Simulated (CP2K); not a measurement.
# A workflow on SnH2Cl2O (SMILES [OH][SnH]([Cl])[Cl]), part 2 of 2

CP2K 2026.2.

## 3. Molecular dynamics at PM6 (NVE dynamics) (run 2)

run.inp

```
&GLOBAL
  PROJECT run
  RUN_TYPE MD
  PRINT_LEVEL LOW
  SEED 558
&END GLOBAL
&FORCE_EVAL
  METHOD QS
  &DFT
    CHARGE 0
    MULTIPLICITY 1
    &QS
      METHOD PM6
      EPS_DEFAULT 1.0E-10
      &SE
        &COULOMB
          CUTOFF [angstrom] 50
          RC_RANGE [angstrom] 0
        &END COULOMB
        &EXCHANGE
          CUTOFF [angstrom] 50
          RC_RANGE [angstrom] 0
        &END EXCHANGE
      &END SE
    &END QS
    ! no periodic images
    &POISSON
      PERIODIC NONE
      POISSON_SOLVER ANALYTIC
    &END POISSON
    ! self-consistent field
    &SCF
      SCF_GUESS ATOMIC
      EPS_SCF 1.0E-07
      MAX_SCF 100
      &DIAGONALIZATION
        ALGORITHM STANDARD
      &END DIAGONALIZATION
      &MIXING
        METHOD DIRECT_P_MIXING
        ALPHA 0.4
      &END MIXING
    &END SCF
    &PRINT
      &MOMENTS
        PERIODIC F
        REFERENCE COM
        MAX_MOMENT 1
      &END MOMENTS
      &MULLIKEN OFF
      &END MULLIKEN
      &HIRSHFELD OFF
      &END HIRSHFELD
    &END PRINT
  &END DFT
  ! atoms, cell and kinds
  &SUBSYS
    ! vacuum box
    &CELL
      ABC [angstrom] 15.7 14.8 15.8
      PERIODIC NONE
    &END CELL
    &COORD
      SCALED T
      O    0.51255653   0.59539169   0.43692775
      Sn   0.51449755   0.50869514   0.52568497
      Cl   0.61668016   0.40460831   0.48059218
      Cl   0.38331984   0.43561696   0.51239851
      H    0.50347283   0.58555061   0.37959180
      H    0.53296239   0.55545838   0.62040820
    &END COORD
  &END SUBSYS
&END FORCE_EVAL
! ionic moves
&MOTION
  &MD
    ENSEMBLE NVE
    STEPS 30
    TIMESTEP 1
    TEMPERATURE 800
  &END MD
  &PRINT
    &TRAJECTORY
      &EACH
        MD 1
      &END EACH
    &END TRAJECTORY
    &FORCES ON
      &EACH
        MD 1
      &END EACH
    &END FORCES
    &RESTART OFF
    &END RESTART
    &RESTART_HISTORY OFF
    &END RESTART_HISTORY
  &END PRINT
&END MOTION
```

Started as:

```
$ OMP_NUM_THREADS=1 cp2k.psmp -i run.inp > run.out 2>&1
```

The program printed:

```text
CP2K| version string:                                       CP2K version 2026.2
 CP2K| Input file name                                                   run.inp

 GLOBAL| Basis set file name                                           BASIS_SET
 GLOBAL| Potential file name                                           POTENTIAL
 GLOBAL| Coordinate file name                                      __STD_INPUT__
 GLOBAL| Method name                                                        CP2K
 GLOBAL| Project name                                                        run
 GLOBAL| Run type                                                             MD
 GLOBAL| FFT library                                                       FFTW3
 GLOBAL| Diagonalization library                                       ScaLAPACK
 GLOBAL| Global print level                                                  LOW
 GLOBAL| Total number of message passing processes                             1
 GLOBAL| Number of threads for this process                                    1
 GLOBAL| CPU model name                                                  UNKNOWN

 GENERATE|  Preliminary Number of Bonds generated:                             0
 GENERATE|  Achieved consistency in connectivity generation.

                                   2008 - 2015

 SEMIEMPIRICAL|                             Coulomb Integral cutoff/taper values
 SEMIEMPIRICAL| Cutoff [a.u.]                                             94.486
 SEMIEMPIRICAL| Taper  [a.u.]                                             94.486
 SEMIEMPIRICAL| Range  [a.u.]                                              0.000

 SEMIEMPIRICAL|                            Exchange Integral cutoff/taper values
 SEMIEMPIRICAL| Cutoff [a.u.]                                             94.486
 SEMIEMPIRICAL| Taper  [a.u.]                                             94.486
 SEMIEMPIRICAL| Range  [a.u.]                                              0.000

 TOTAL NUMBERS AND MAXIMUM NUMBERS

  Total number of            - Atomic kinds:                                   4
                             - Atoms:                                          6
                             - Shell sets:                                    12
                             - Shells:                                        12
                             - Primitive Cartesian functions:                 72
                             - Cartesian basis functions:                     30
                             - Spherical basis functions:                     28

  Maximum angular momentum of the orbital basis functions:                     2

 SCF PARAMETERS         Density guess:                                    ATOMIC
                        --------------------------------------------------------
                        max_scf:                                             100
                        max_scf_history:                                       0
                        max_diis:                                              4
                        --------------------------------------------------------
                        eps_scf:                                        1.00E-07
                        eps_scf_history:                                0.00E+00
                        eps_diis:                                       1.00E-01
                        eps_eigval:                                     1.00E-05
                        --------------------------------------------------------
                        level_shift [a.u.]:                             0.000000
                        --------------------------------------------------------
                        Mixing method:                           DIRECT_P_MIXING
                        --------------------------------------------------------
                        No outer SCF

 MD_PAR| Molecular dynamics protocol (MD input parameters)
 MD_PAR| Ensemble type                                                       NVE
 MD_PAR| Number of time steps                                                 30
 MD_PAR| Time step [fs]                                                 1.000000
 MD_PAR| Temperature [K]                                              800.000000
 MD_PAR| Temperature tolerance [K]                                      0.000000
 MD_PAR| Print MD information every                                    1 step(s)
 MD_PAR| File type   Print frequency [steps]                          File names
 MD_PAR| Coordinates          1                                    run-pos-1.xyz
 MD_PAR| Velocities           1                                    run-vel-1.xyz
 MD_PAR| Energies             1                                       run-1.ener
 MD_PAR| Dump                20                                    run-1.restart

 ROT| Rotational analysis information
 ROT| Principal axes and moments of inertia [a.u.]
 ROT|                           1                   2                   3
 ROT| Eigenvalues      1.09093887209E+06   1.85891211000E+06   2.43679572845E+06
 ROT|      x              0.983204577050     -0.114645861004      0.142003824678
 ROT|      y             -0.122830267693     -0.991154784866      0.050248559945
 ROT|      z             -0.134986980879      0.066846981927      0.988589902842
 ROT| Number of rotovibrational vectors                                        6

[... 60 lines left out ...]
 SE_DIPOLE| Dipole type                                             non-periodic
[... 52 lines left out ...]
  Total energy [eV]:                                         -903.68419564040789
[... 40 lines left out ...]
  Step     Update method      Time    Convergence         Total energy    Change
[... 24 lines left out ...]
 SE_DIPOLE| Moment [Debye]         -0.62805555      -2.01176671      -1.91187519
[... 57 lines left out ...]
 SE_DIPOLE| Dipole type                                             non-periodic
[... 53 lines left out ...]
  Total energy [eV]:                                         -903.66928762654572
[... 40 lines left out ...]
  Step     Update method      Time    Convergence         Total energy    Change
[... 25 lines left out ...]
 SE_DIPOLE| Moment [Debye]         -0.78583195      -2.12165626      -1.76289015
[... 56 lines left out ...]
 SE_DIPOLE| Dipole type                                             non-periodic
[... 55 lines left out ...]
  Total energy [eV]:                                         -903.65231125189439
[... 40 lines left out ...]
  Step     Update method      Time    Convergence         Total energy    Change
[... 26 lines left out ...]
 SE_DIPOLE| Moment [Debye]         -0.93950342      -2.19977207      -1.71140881
[... 56 lines left out ...]
 SE_DIPOLE| Dipole type                                             non-periodic
[... 53 lines left out ...]
  Total energy [eV]:                                         -903.62173771430184
[... 40 lines left out ...]
  Step     Update method      Time    Convergence         Total energy    Change
[... 24 lines left out ...]
 SE_DIPOLE| Moment [Debye]         -1.08195627      -2.27212097      -1.64362605
[... 57 lines left out ...]
 SE_DIPOLE| Dipole type                                             non-periodic
[... 55 lines left out ...]
  Total energy [eV]:                                         -903.59573629909607
[... 40 lines left out ...]
  Step     Update method      Time    Convergence         Total energy    Change
[... 26 lines left out ...]
 SE_DIPOLE| Moment [Debye]         -1.21243592      -2.35108565      -1.50472931
[... 57 lines left out ...]
 SE_DIPOLE| Dipole type                                             non-periodic
[... 53 lines left out ...]
  Total energy [eV]:                                         -903.56870259587095
[... 40 lines left out ...]
  Step     Update method      Time    Convergence         Total energy    Change
[... 24 lines left out ...]
 SE_DIPOLE| Moment [Debye]         -1.31931836      -2.40221904      -1.38296990
[... 56 lines left out ...]
 SE_DIPOLE| Dipole type                                             non-periodic
[... 53 lines left out ...]
  Total energy [eV]:                                         -903.55161119240711
[... 40 lines left out ...]
  Step     Update method      Time    Convergence         Total energy    Change
[... 24 lines left out ...]
 SE_DIPOLE| Moment [Debye]         -1.38636419      -2.38719837      -1.36756781
[... 58 lines left out ...]
 SE_DIPOLE| Dipole type                                             non-periodic
[... 55 lines left out ...]
  Total energy [eV]:                                         -903.54259959698891
[... 40 lines left out ...]
  Step     Update method      Time    Convergence         Total energy    Change
[... 24 lines left out ...]
 SE_DIPOLE| Moment [Debye]         -1.42035487      -2.32167528      -1.39772481
[... 57 lines left out ...]
 SE_DIPOLE| Dipole type                                             non-periodic
[... 54 lines left out ...]
  Total energy [eV]:                                         -903.53385345442462
[... 40 lines left out ...]
  Step     Update method      Time    Convergence         Total energy    Change
[... 24 lines left out ...]
 SE_DIPOLE| Moment [Debye]         -1.44178604      -2.24905501      -1.36499123
[... 56 lines left out ...]
 SE_DIPOLE| Dipole type                                             non-periodic
[... 54 lines left out ...]
  Total energy [eV]:                                         -903.53047600856462
[... 40 lines left out ...]
  Step     Update method      Time    Convergence         Total energy    Change
[... 12 lines left out ...]

  *** SCF run converged in    11 steps ***

  Core-core repulsion energy [eV]:                           1195.08398643683904
  Core Hamiltonian energy [eV]:                             -1489.81042477016581
  Two-electron integral energy [eV]:                        -1217.60123245193904
  Electronic energy [eV]:                                   -2098.61104099613522

  Total energy [eV]:                                         -903.52705455929629

  Atomic reference energy [eV]:                               899.52587338253159
  Heat of formation [kcal/mol]:                               -92.26943722136744

 SE_DIPOLE| Dipole type                                             non-periodic
 SE_DIPOLE| Moment [a.u.]          -0.57179643      -0.85290347      -0.50305771
 SE_DIPOLE| Moment [Debye]         -1.45336143      -2.16786418      -1.27864504
 SE_DIPOLE| Derivative [a.u.]      -0.00008292       0.00006425       0.00024042

 ENERGY| Total FORCE_EVAL ( QS ) energy [hartree]            -33.204009738064109

 MD| ***************************************************************************
 MD| Step number                                                              29
 MD| Time [fs]                                                         29.000000
 MD| Conserved quantity [hartree]                            -0.331946372124E+02
 MD| ---------------------------------------------------------------------------
 MD|                                          Instantaneous             Averages
 MD| CPU time per MD step [s]                      0.031946             0.028817
 MD| Energy drift per atom [K]           0.283847445672E+00   0.355222768051E+00
 MD| Potential energy [hartree]         -0.332040097381E+02  -0.332063908747E+02
 MD| Kinetic energy [hartree]            0.937252566426E-02   0.117550478633E-01
 MD| Temperature [K]                             493.267665           618.657683
 MD| ***************************************************************************
 MD| Estimated peak process memory after this step [MiB]                     141

 --------------------------
 MD STEP:           30 / 30
 --------------------------

 Extrapolation method: ASPC

 Number of electrons:                                                         26
 Number of occupied orbitals:                                                 13
 Number of molecular orbitals:                                                13

 Number of orbital functions:                                                 28
 Number of independent orbital functions:                                     28

 SCF WAVEFUNCTION OPTIMIZATION

  Step     Update method      Time    Convergence         Total energy    Change
  ------------------------------------------------------------------------------
     1 P_Mix/Diag. 0.40E+00    0.0     0.00049418       -33.2038580530 -3.32E+01
     2 P_Mix/Diag. 0.40E+00    0.0     0.00035335       -33.2038582043 -1.51E-07
     3 DIIS/Diag.  0.49E-04    0.0     0.00036570       -33.2038583132 -1.09E-07
     4 DIIS/Diag.  0.16E-04    0.0     0.00002332       -33.2038585321 -2.19E-07
     5 DIIS/Diag.  0.26E-04    0.0     0.00005330       -33.2038585292  2.85E-09
     6 DIIS/Diag.  0.36E-05    0.0     0.00001080       -33.2038585339 -4.71E-09
     7 DIIS/Diag.  0.58E-06    0.0     0.00000068       -33.2038585340 -1.13E-10
     8 DIIS/Diag.  0.94E-07    0.0     0.00000008       -33.2038585340 -7.60E-13

  *** SCF run converged in     8 steps ***

  Core-core repulsion energy [eV]:                           1194.35976275842040
  Core Hamiltonian energy [eV]:                             -1489.82571840073206
  Two-electron integral energy [eV]:                        -1216.11396889275193
  Electronic energy [eV]:                                   -2097.88270284710825

  Total energy [eV]:                                         -903.52294008868751

  Atomic reference energy [eV]:                               899.52587338253159
  Heat of formation [kcal/mol]:                               -92.17455526757369

 SE_DIPOLE| Dipole type                                             non-periodic
 SE_DIPOLE| Moment [a.u.]          -0.57141378      -0.83816274      -0.49408379
 SE_DIPOLE| Moment [Debye]         -1.45238881      -2.13039697      -1.25583560
 SE_DIPOLE| Derivative [a.u.]      -0.00005943       0.00008839       0.00022253

 ENERGY| Total FORCE_EVAL ( QS ) energy [hartree]            -33.203858534044912

 MD| ***************************************************************************
 MD| Step number                                                              30
 MD| Time [fs]                                                         30.000000
 MD| Conserved quantity [hartree]                            -0.331946345593E+02
 MD| ---------------------------------------------------------------------------
 MD|                                          Instantaneous             Averages
 MD| CPU time per MD step [s]                      0.026139             0.028728
 MD| Energy drift per atom [K]           0.423478146270E+00   0.357497947325E+00
 MD| Potential energy [hartree]         -0.332038585340E+02  -0.332063064633E+02
 MD| Kinetic energy [hartree]            0.922397475293E-02   0.116706787596E-01
 MD| Temperature [K]                             485.449563           614.217413
 MD| ***************************************************************************
 MD| Estimated peak process memory after this step [MiB]                     141

 MEMORY| Estimated peak process memory [MiB]                                 141

 -------------------------------------------------------------------------------
 -                                                                             -
 -                                T I M I N G                                  -
 -                                                                             -
 -------------------------------------------------------------------------------
 SUBROUTINE                       CALLS  ASD         SELF TIME        TOTAL TIME
                                MAXIMUM       AVERAGE  MAXIMUM  AVERAGE  MAXIMUM
 CP2K                                 1  1.0    0.004    0.004    0.879    0.879
 qs_mol_dyn_low                       1  2.0    0.005    0.005    0.869    0.869
 qs_forces                           31  4.0    0.003    0.003    0.750    0.750
 velocity_verlet                     30  3.0    0.006    0.006    0.719    0.719
 qs_energies                         31  5.0    0.002    0.002    0.651    0.651
 scf_env_do_scf                      31  6.0    0.001    0.001    0.558    0.558
 scf_env_do_scf_inner_loop          282  6.9    0.020    0.020    0.556    0.556
 qs_scf_new_mos                     282  7.9    0.004    0.004    0.338    0.338
 rebuild_ks_matrix                  313  8.6    0.001    0.001    0.208    0.208
 build_se_fock_matrix               313  9.6    0.005    0.005    0.207    0.207
 calculate_dm_sparse                312  8.9    0.001    0.001    0.197    0.197
 cp_dbcsr_plus_fm_fm_t              312  9.9    0.004    0.004    0.195    0.195
 qs_ks_update_qs_env                282  7.9    0.002    0.002    0.162    0.162
 dbcsr_multiply_generic             312 10.9    0.013    0.013    0.152    0.152
 build_fock_matrix_coulomb          313 10.6    0.053    0.053    0.124    0.124
 -------------------------------------------------------------------------------

 -------------------------------------------------------------------------------
```

Run time: 1.3 s. Hardware: 1 thread of Arm Neoverse N1, shared host; peak memory 0.14 GiB.

Steps, from the record of the run:

```
step  potential energy change (eV)  largest force (eV/Å)  temperature (K)
   0                        0.0000                0.0094              800
   2                        0.0058                0.3279              789
   4                        0.0165                0.4709              768
   6                        0.0266                0.5093              749
   8                        0.0425                0.7077              718
  10                        0.0641                0.8618              677
  12                        0.0822                0.9492              641
  14                        0.0985                0.9991              610
  16                        0.1171                1.0286              574
  18                        0.1307                1.0378              548
  20                        0.1367                1.0340              536
  22                        0.1432                1.0018              523
  24                        0.1503                0.9204              510
  26                        0.1526                0.9363              505
  28                        0.1553                0.9387              500
  30                        0.1629                0.9312              485
```

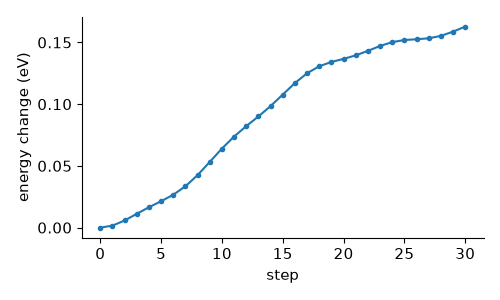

Energy along the run.

## 4. Summary of results

What follows sums up all 2 parts.

```
                                      quantity           value
           run 1, PM6: total energy at the end    -33.20984 Eh
                     run 1, PM6: dipole moment          2.87 D
                 run 1, PM6: heat of formation  -95.9 kcal/mol
run 2, PM6: potential energy of the last frame    -33.20386 Eh
```

In words: The optimisation (run 1, PM6) took 24 steps. The run spans only 30 fs, so it is not equilibrated: the temperature averages 526 K over its second half, against 800 K at the start, as kinetic energy flows into the vibrations of a start near a minimum.
